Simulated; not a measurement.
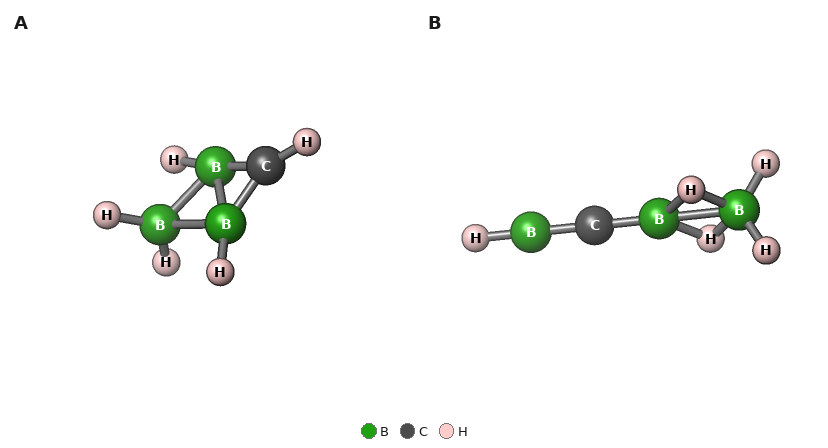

2 stationary structures of one formula. Geometries: PBE-D4/def2-SVP. Electronic energies: PBE-D4/def2-SVP, without zero-point energy. No frequency run is at hand to confirm each as a minimum. Each is one conformer, not always the lowest.

Which is lowest in energy, and by how much?

Answer. A is lowest; B lies 33.5 kcal/mol above it.

Cost: of two timed runs behind this (inputs of 9 atoms), the shorter took 20 s of wall time and the longer 26 s, on 2 threads of Arm Neoverse V1. The hosts were shared with other jobs. The program was a development build.
